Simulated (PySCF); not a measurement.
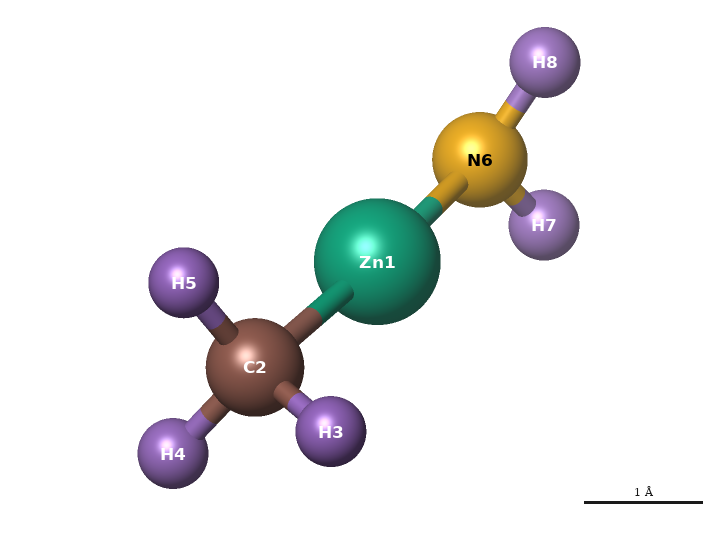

Orthographic view with a scale bar. The geometry was computed by an optimisation with PBE0-D3(BJ)/def2-SVP. No frequency run is at hand to confirm it as a minimum.

Write Cartesian coordinates in Å in the frame of the picture: x to the right, y up, z towards the viewer, origin at the mean of the atomic positions.

```xyz
8
CH5NZn
Zn   0.14   0.16  -0.23
C   -0.90  -0.74   1.14
H   -0.26  -1.28   1.85
H   -1.59  -1.47   0.69
H   -1.50  -0.02   1.72
N    1.01   1.02  -1.58
H    1.55   0.47  -2.24
H    1.56   1.85  -1.35
```

Time and hardware: the PBE0-D3(BJ)/def2-SVP geometry optimisation behind this (8 atoms in its input) needed 16 s of wall time on one thread (processor not recorded).
